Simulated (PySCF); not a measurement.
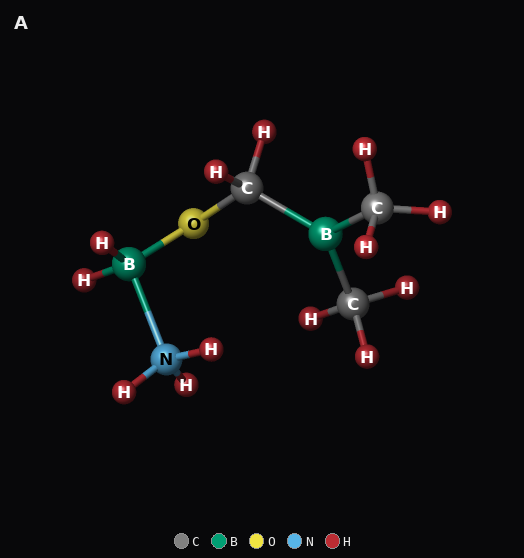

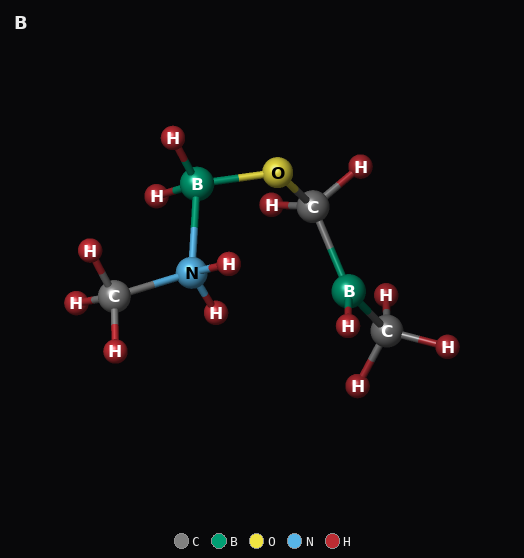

2 stationary structures of one formula. Geometries: GFN2-xTB. Electronic energies: ωB97X-D/def2-SVPD (PySCF 2.14.0), without zero-point energy. No frequency run is at hand to confirm each as a minimum. Each is one conformer, not always the lowest.

Question: How are they related?

Answer: They are constitutional isomers of C3H13B2NO: A `CB(C)CO[BH2-][NH3+]`, B `CBCO[BH2-][NH2+]C`.

Question: Rank them by energy, lowest first.

Answer: A is lowest; B lies 15.5 kcal/mol above it.

The geometry is semi-empirical. Around B such bond lengths and angles can be off by a tenth of an ångström or more and by several degrees, and values that hang on the shape move with them.

Cost: of two timed runs behind this (TDDFT wB97X-D/def2-SVPD; inputs of 20 atoms), the shorter took 64 s of wall time and the longer 71 s, on one thread of Arm Neoverse V1. The hosts were shared with other jobs, which can slow a run.
